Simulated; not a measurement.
# Calculations on GeH4OClF

## 1. Relaxation

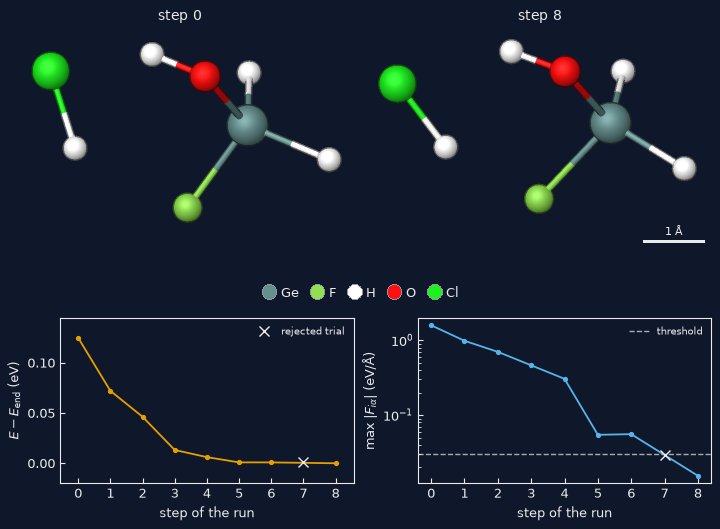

First and last geometry of a relaxation of GeH4OClF, with the history of the run. A ball-and-stick model, seen from a free direction.

The run was meant to prepare an end point of a later path (reaction) calculation, from a guessed geometry; whether the relaxed structure still is that end point isn't judged here.

Method: RKS PBE/def2-SVP.

The input:
```yaml
crystal:
  periodic: [false, false, false]
  atoms:
    - { symbol: Ge, position_ang: [-0.13099, 0.217553, -0.060722] }
    - { symbol: F, position_ang: [0.015651, 0.326442, 1.659003] }
    - { symbol: H, position_ang: [1.314167, 0.055137, -0.585352] }
    - { symbol: H, position_ang: [-0.898693, 1.475963, -0.51426] }
    - { symbol: O, position_ang: [-1.205146, -1.149948, -0.439281] }
    - { symbol: H, position_ang: [-0.768029, -1.978303, -0.149286] }
    - { symbol: Cl, position_ang: [1.032753, -2.694044, 1.323084] }
    - { symbol: H, position_ang: [0.657987, -1.6458, 2.067614] }
basis:
  gaussian: { orbitals: def2-SVP }
hamiltonian:
  xc: pbe
relax:
  f_tol: 0.03
  max_steps: 50
```

Command:
```bash
dft run input.yaml --threads 2 --pin off --max-ram 3072MiB --backend cpu --events-out ev --progress --plain --runs-dir out
```

Q: Read the history and describe the run.

A: It converged. The largest move after the best rigid fit is that of Cl7, 0.35 Å. By element the largest moves are Cl 0.35 Å, F 0.24 Å, H 0.23 Å, O 0.10 Å, Ge 0.06 Å. Some distances before and after: Ge1–Cl7 3.427 → 3.608 Å, Ge1–F2 1.729 → 1.800 Å, Cl7–H8 1.339 → 1.323 Å, Ge1–O5 1.780 → 1.773 Å. Among the angles between lasting bonds that change: F2–Ge1–O5 108.1° → 106.0°. The energy falls by 0.125 eV in 7 accepted moves (8 points after the start). The largest force component goes from 1.6 to 0.015 eV/Å. The line search rejected the trial step at point 7 of the run, counted from 0. The run took 16 s on 2 threads of Arm Neoverse V2, on a shared host, peak memory 0.14 GiB.

```csv
step,"E − E(0), eV","largest force component, eV/Å",note
0,0.0000,1.5855,
1,-0.0528,0.9838,
2,-0.0786,0.7000,
3,-0.1117,0.4626,
4,-0.1188,0.3052,
5,-0.1240,0.0546,
6,-0.1241,0.0557,
7,-0.1241,0.0295,rejected
8,-0.1249,0.0155,
```

## 2. Relaxation

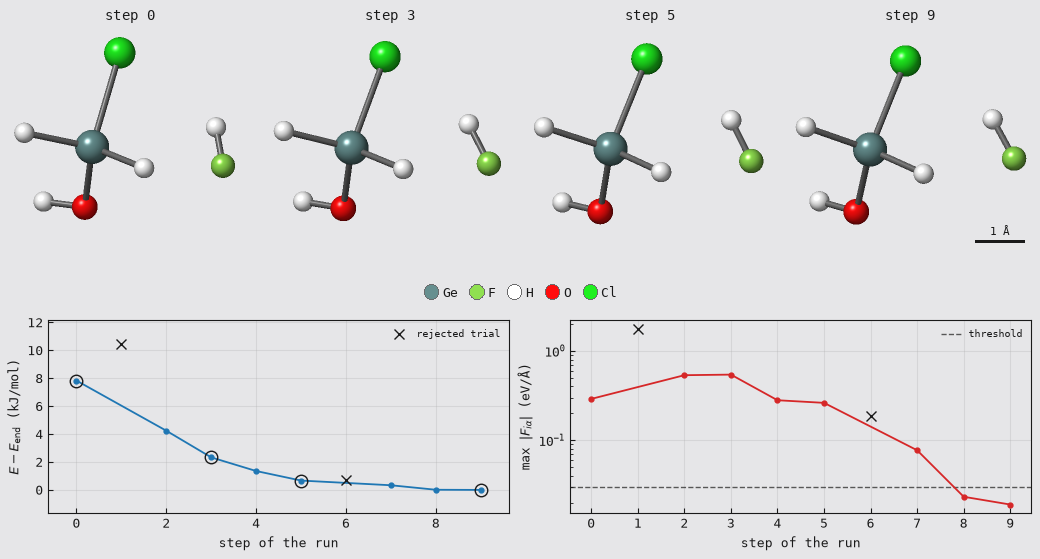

Frames of a relaxation of GeH₄OClF, marked on the history of the run. A ball-and-stick model, seen from a free direction.

The run was meant to prepare an end point of a later path (reaction) calculation, from a guessed geometry; whether the relaxed structure still is that end point isn't judged here.

Method: RKS PBE/def2-SVP. (no spin polarisation; force threshold 0.03 eV/Å; at most 50 steps)

Describe the path.

Answer. The atom that moves furthest after the best rigid fit is the F atom (0.28 Å). Largest moves by element: F 0.28 Å, H 0.27 Å, Cl 0.24 Å, O 0.21 Å, Ge 0.07 Å. Some distances before and after: F–H 0.933 → 0.945 Å, Cl–Ge 2.218 → 2.224 Å, Ge–O 1.788 → 1.782 Å. Bond angles that change, for instance: H–Ge–O 109.3° → 107.0°. After 7 accepted moves (9 points after the start) the energy has fallen by 7.83 kJ/mol. Largest force component: 0.29 eV/Å at the start, 0.019 eV/Å at the end. The line search rejected the trial steps at points 1, 6 of the run, counted from 0. From step 0 to 3: an H atom moves most (0.19 Å), energy −5.50 kJ/mol. From step 3 to 5: the F atom moves most (0.11 Å), energy −1.66 kJ/mol. From step 5 to 9: the F atom moves most (0.13 Å), energy −0.67 kJ/mol.

Limits of the set-up: the start holds two separate molecules, 2.5 Å apart at their closest, whose relative position is a soft coordinate and is computed without a dispersion correction.

## 3. Path

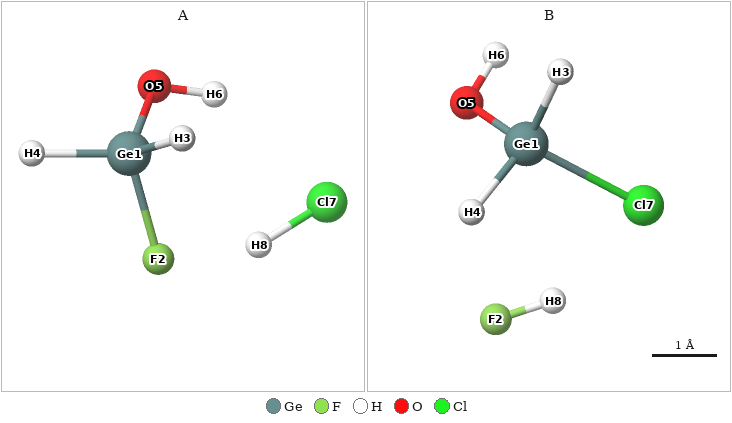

The two relaxed end points of a path for GeH$_{4}$OClF. A ball-and-stick model, seen at a tilt.

All numbers below come from an electronic-structure code, RKS PBE/def2-SVP.

Run with 7 movable images; climbing image; force threshold 0.03 eV/Å; iteration limit 60.

Start:
```xyz
8

Ge   -0.1208    0.2347   -0.1207
F     0.1999    0.1670    1.6495
H     1.2908    0.2119   -0.7534
H    -0.9920    1.4808   -0.3596
O    -1.1239   -1.1798   -0.4899
H    -0.6769   -1.9928   -0.1644
Cl    0.8449   -2.7848    1.6020
H     0.5957   -1.5299    1.9372
```

End:
```xyz
8

Ge    0.2790   -0.3448   -0.2888
F    -0.5872   -0.2396    2.7301
H     1.0915   -0.3085   -1.6090
H    -0.0105    0.9985    0.3911
O    -1.2875   -1.1648   -0.5140
H    -1.1845   -1.9906   -1.0244
Cl    1.5593   -1.5517    1.0709
H     0.1576   -0.7914    2.5449
```

> What barrier does the band find between them, and by what path?

Forward barrier 17.5 kcal/mol, backward barrier 13.9 kcal/mol, with image 4 at the top; the reaction energy is +3.6 kcal/mol. Breaking: Cl7–H8 (1.32 → 1.69 at the top → 2.17 Å), Ge1–F2 (1.80 → 2.11 at the top → 3.14 Å). Forming: F2–H8 (1.77 → 1.06 at the top → 0.95 Å), Ge1–Cl7 (3.61 → 2.59 at the top → 2.22 Å). The band converged in 29 iterations. The largest component of the band force went from 41 to 0.027 eV/Å. The climbing image converged on the top of the path. Its vibrational analysis gives one imaginary mode (220i cm⁻¹), as a transition state must have.

Energies of the converged images:

```json
{"image": "0", "path (Å)": "0.00", "E (kcal/mol)": "0.0"}
{"image": "1", "path (Å)": "0.41", "E (kcal/mol)": "0.6"}
{"image": "2", "path (Å)": "0.82", "E (kcal/mol)": "4.3"}
{"image": "3", "path (Å)": "1.24", "E (kcal/mol)": "12.5"}
{"image": "4", "path (Å)": "1.65", "E (kcal/mol)": "17.5"}
{"image": "5", "path (Å)": "2.74", "E (kcal/mol)": "7.4"}
{"image": "6", "path (Å)": "3.84", "E (kcal/mol)": "4.2"}
{"image": "7", "path (Å)": "4.94", "E (kcal/mol)": "4.3"}
{"image": "8", "path (Å)": "6.03", "E (kcal/mol)": "3.6"}
```

The geometry at the top of the path:

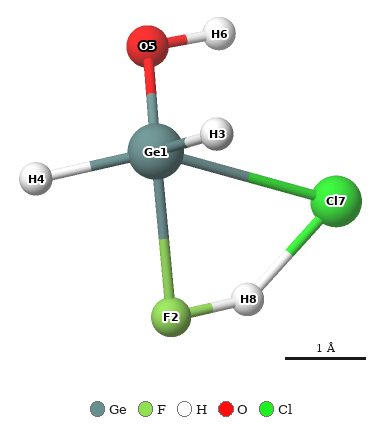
